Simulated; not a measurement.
# One crystal, many levels of theory: PtSe2/PtSe2 (1T bilayer), part 2 of 2

Wanted: a ladder of band gaps for PtSe2/PtSe2 (1T bilayer), from density functionals to G0W0.

Density functionals, hybrids and G0W0, plane waves, PAW. Known limits of the many-body steps: finite bands, screening cutoff and k mesh; no spin-orbit coupling in G0W0; no spin polarisation.

So far. Step 3 (PBE+SOC on the 6×6×1 mesh): Over mesh and listed points the gap is 0.394 eV, from k = (0.067, 0.067, 0.000) to k = (0.250, 0.000, 0.000). The least direct gap found is 0.991 eV, at k = (0.200, 0.000, 0.000). On the 6×6×1 mesh alone the same run gives 0.795 eV, so that mesh misses an edge of PBE+SOC: 0.795 − 0.394 = +0.401 eV.

**5. G0W0@PBE, 6×6×1 mesh, 689 empty bands, screening to 75 eV**

G0W0 replaces the xc potential by a self-energy built once from the orbitals of the start. Levels are corrected in the window of bands that the input names, at points of the mesh.

This step: G0W0 on PBE, plane waves, PAW.

The input, input.yaml:

```yaml
crystal:
  lattice:
    - [3.7215305215, 0.0, 0.0]
    - [-1.8607652608, 3.2229399726, 0.0]
    - [0.0, 0.0, 39.0]
  atoms:
    - { symbol: Pt, position: [0.0, 0.0, 0.4328472593] }
    - { symbol: Se, position: [0.3333333333, 0.6666666667, 0.4662618763] }
    - { symbol: Se, position: [0.6666666667, 0.3333333333, 0.3989629108] }
    - { symbol: Pt, position: [0.3333333333, 0.6666666667, 0.5671668297] }
    - { symbol: Se, position: [0.0, 0.0, 0.6010370892] }
    - { symbol: Se, position: [0.6666666667, 0.3333333333, 0.5335458039] }
  periodic: [true, true, false]
kpoints:
  mp_grid: { grid: [6, 6, 1] }
hamiltonian:
  xc: pbe
scf:
  occupations: { method: fixed }
  convergence: { dr2_threshold: 1.0e-10 }
gw:
  n_empty_bands: 689
  ecut_chi: 75.0
  qp_bands: [v2, c2]
  qp_kpoints: band_edges
  screening: { model: contour_deformation }
```

The run is started by

```bash
dft run input.yaml --threads 8 --pin off --max-ram 17510MiB --backend cpu --events-out ev --progress --plain --runs-dir out
```

Numbers of over 12 decimals in the logs are rounded to 6 here.

Output:

```text
[...]
Crystal: 6 atoms, lattice volume = 467.777 Å³
Basis set: ecut = 420 eV, 9215 PW (Γ)
Bands: 60, of which v1, the nominal top of the filled ones, is band 50 counted from 1 (49 counted from 0)
Symmetry: 6 space group operations
[...]
k-points: 7 of 36 (time reversal used)
[...]
1    52     -3.7267   -16.0566    -2.6552   -19.0826  0.7171    -3.3487    -3.3559  root
[...]
6    49     -6.5379   -24.5291     3.2295   -21.0795  0.6953    -6.7604    -6.7579  root
     6    50     -6.5267   -24.6000     3.2799   -21.0958  0.6910    -6.7535    -6.7510  root
     6    51     -4.3021   -16.6256    -2.7485   -19.7841  0.7187    -3.8855    -3.8921  root
     6    52     -3.9971   -15.9020    -2.9907   -19.2842  0.7124    -3.5986    -3.6057  root
[key lines of the parts left out:]
SCF converged after 15 iterations
Free energy (F): -46924.640666 eV
Fermi energy:    -5.162324 eV
```

Elapsed: 11 min, on 8 threads of Arm Neoverse V2, shared host; peak memory 14 GiB; 86 min of CPU time.

This step gave:

| Property | Result |
| --- | --- |
| bands summed | 739 |
| plane waves in the screening matrix | 721 |
| G0W0 gap over the corrected points | 1.414 eV |
| k of the valence top | 0, 0.1667, 0 |
| k of the conduction bottom | 0.3333, 0.3333, 0 |
| starting gap on the mesh | 0.8602 eV |
| Z at the valence top | 0.7202 |
| Z at the conduction bottom | 0.7187 |
| least direct G0W0 gap over the corrected points | 1.615 eV |

Over 6 of 7 irreducible mesh points the G0W0 gap is 1.414 eV, from k = (0.000, 0.167, 0.000) to k = (0.333, 0.333, 0.000). The PBE gap of this run on the mesh is 0.860 eV. The two states that bound the G0W0 gap lie that far apart at the start, so the correction of the gap is 1.414 − 0.860 = +0.554 eV.

**6. All levels together**

Each gap is the least one over the points named; times are wall times on shared hosts, not benchmarks. A G0W0 time includes the run's own self-consistent start. Runs with listed points see these and the mesh alone, so an edge that moves elsewhere is missed. Rows marked * are further runs, not shown as steps, whose inputs differ from the G0W0 step on the same start in the columns given; solver thresholds can differ too.

```csv
level,mesh,"files, cutoff","bands summed, screening",points,gap (eV),valence top,conduction bottom,least direct gap (eV),time
PBE,6×6×1,"soft_2 PAW, 420 eV",-,mesh and path,0.441,"(0.067, 0.067, 0.000)","(0.250, 0.000, 0.000)",1.077,7.3 s
PBE+SOC,6×6×1,"soft_2 PAW, 420 eV",-,mesh and listed points,0.394,"(0.067, 0.067, 0.000)","(0.250, 0.000, 0.000)",0.991,36 s
HSE06,6×6×1,"soft_2 PAW, 420 eV",-,mesh and listed points,0.913,"(0.067, 0.067, 0.000)","(0.250, 0.000, 0.000)",1.593,2.5 min
G0W0@PBE*,6×6×1,"soft_2 PAW, 420 eV","328, 41 eV",6 of 7 irreducible mesh points,1.353,"(0.000, 0.167, 0.000)","(0.333, 0.333, 0.000)",1.564,1.7 min
G0W0@PBE,6×6×1,"soft_2 PAW, 420 eV","739, 75 eV",6 of 7 irreducible mesh points,1.414,"(0.000, 0.167, 0.000)","(0.333, 0.333, 0.000)",1.615,11 min
```

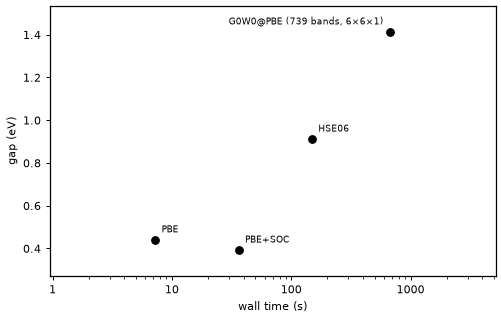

Gap against wall time for the runs shown as steps.

**7. Outcome**

```
PBE, over mesh and path                                          : 0.441 eV
PBE+SOC, over mesh and listed points                             : 0.394 eV
HSE06, over mesh and listed points                               : 0.913 eV
G0W0@PBE (739 bands, 6×6×1), over 6 of 7 irreducible mesh points : 1.414 eV
known limits                                                     : finite bands, screening cutoff and k mesh; no spin-orbit coupling in G0W0; no spin polarisation
```

The rows run from 0.394 eV (PBE+SOC) to 1.414 eV (G0W0@PBE (739 bands, 6×6×1)). They differ in bands and screening cutoff of G0W0 and the points over which the gap was sought as well as in level, so only pairs that share these are like for like. PBE+SOC against PBE: 0.394 − 0.441 = −0.047 eV, with the same mesh, set of files (read in its fully relativistic form for the spin-orbit run) and cutoff, and both edges at the same k points. The spin-orbit run sees mesh and listed points alone, so its gap is an upper bound: the coupling can move an edge off these points, the more so as this crystal has no centre of inversion, and the change over the zone, its sign included where it is small, is not known. HSE06 against PBE: 0.913 − 0.441 = +0.472 eV, with the same mesh, files and cutoff, and both edges at the same k points. G0W0@PBE (739 bands, 6×6×1) moves the gap of its own start on the mesh by 1.414 − 0.860 = +0.554 eV, between the same two levels. Over mesh and path, PBE puts the valence top at k = (0.067, 0.067, 0.000) and conduction bottom at k = (0.250, 0.000, 0.000), where no G0W0 correction was computed. The G0W0 gap over the whole zone is therefore not known from this run; at its settings it can only be equal to or under the 1.414 eV found, and no correction is carried over from another point. For the start itself the gap is 0.441 eV over mesh and path and 0.860 eV on the mesh of the G0W0 run. What spin-orbit coupling does to the G0W0 levels was not computed, so no sum with the G0W0 gap is formed. For G0W0@PBE: from 328 bands and 41 eV to 739 bands and 75 eV the gap moves by 1.414 − 1.353 = +0.061 eV; bands and screening cutoff rise together, so their parts are not told apart. Two runs can't test a law of convergence, so the limit is not known. The G0W0 runs are scalar-relativistic. The runs have no spin polarisation, and the cell holds Pt; whether a magnetic state lies lower is not shown here. Where d states form a band edge, one-shot GW is known to depend on its start; the orbital character of the edges was not analysed here. No pair of G0W0 runs that differ in the mesh alone is shown (6×6×1 is a supercell whose nearest images lie 22 Å apart), so the error from the mesh is not known here. G0W0 is shown with one set of atomic data (soft_2 PAW), so the error from the files is not known here. Failed or unusable runs of this series, left out of the table: G0W0@HSE06 (6×6×1 mesh, soft_2 PAW files, 420 eV, 320 empty bands) reached its time limit after 7 min.

[Paths, hosts, dates, memory and timing lines, banners, echoed tables and standing remarks are left out of the program output.]

[Logs are printed without paths, hosts, clocks, repeated set-up lines and the standing remarks that a program may print on its own settings, such as how far it seeks lower states.]

[Runs of the session that timed out or met a known fault of the program may be left out.]

[Cells called generated may have been cut or substituted from an entry of the Crystallography Open Database or the Materials Project.]

[Hosts, paths, dates, database ids (printed as entryN), source tags and the programs' standing remarks are cut or masked in the printed files.]
